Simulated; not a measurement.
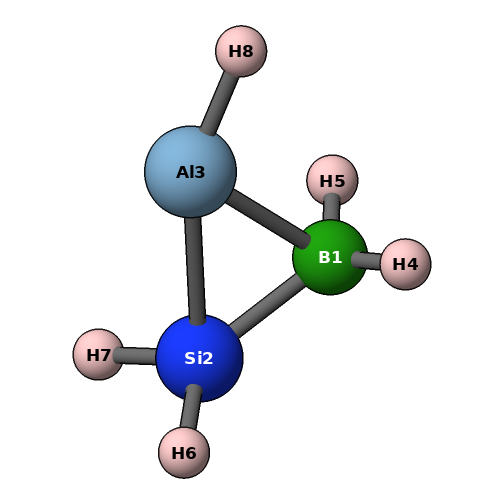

The questions are on Mulliken charges. The species is neutral and a spin doublet. The computed structure is the end point of a PBE0-D4/def2-TZVP optimisation. No frequency run is at hand to confirm it as a minimum. Level of theory: UKS PBE0-D4/def2-TZVP.

List the Mulliken charges.

| atom | value (e) |
| --- | --- |
| B1 | −0.25 |
| Si2 | 0.01 |
| Al3 | 0.20 |
| H4 | 0.03 |
| H5 | 0.03 |
| H6 | 0.01 |
| H7 | 0.01 |
| H8 | −0.05 |

Mulliken values depend strongly on the basis set and can even reverse the polarity of a bond.

The PBE0-D4/def2-TZVP relaxation behind this (8 atoms in its input) needed 76 s of wall time on 2 threads of Arm Neoverse V2. The host was shared, and the program was a development build.
